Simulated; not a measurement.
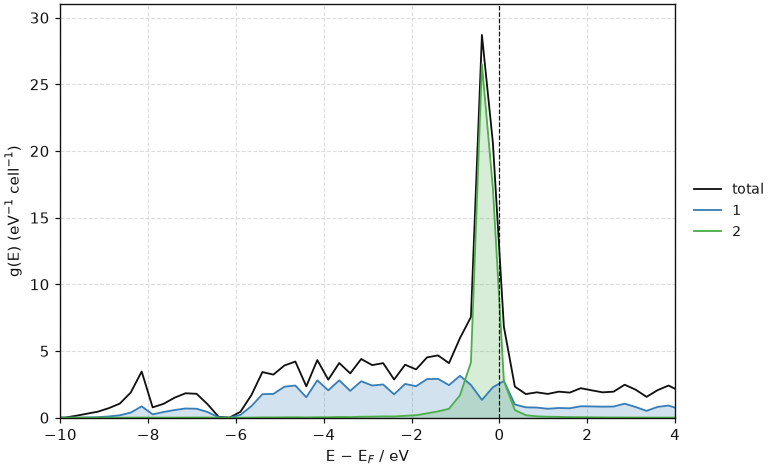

Density of states. Energies are counted from the Fermi level. The partial curves are projected on Löwdin-orthogonalised atomic shells.

The material is TmB2Ru2, space group P1, 5 atoms in the cell, a cell with substituted atoms; a = 3.72 Å, b = 3.80 Å, c = 5.23 Å, α = 66.66°, β = 68.09°, γ = 89.57°.

Level of theory: DFT with PBE, PAW plane waves, no spin polarisation, 5×5×4 k mesh, 420 eV cutoff, Fermi-Dirac smearing of 0.1 eV.

### The numbered curves are projections. Which is which? The candidates: Ru 4d, Tm 4f.

1 is Ru 4d; 2 is Tm 4f.

### What is the density of states at the Fermi level?

It is a metal. The density of states at the Fermi level isn't well fixed here: it changes fast, and within 0.3 eV it runs from 3.2 to 25 per eV and cell.

The open f shell carries no moment in this run, so this isn't likely the ground state. This magnetic state lies 54 meV an atom above the lowest one found. The structure was built from a prototype or by substitution, so it need not be a known phase. The atoms aren't at rest in this cell (largest force 6.3 eV/Å), so the relaxed material can differ. The cell is at 23 GPa in this functional. Spin-orbit coupling is left out, which matters for Tm.

Time and hardware: the run behind this (5 atoms in its input) needed 62 s of wall time on one thread (processor not recorded). The program was a development build.
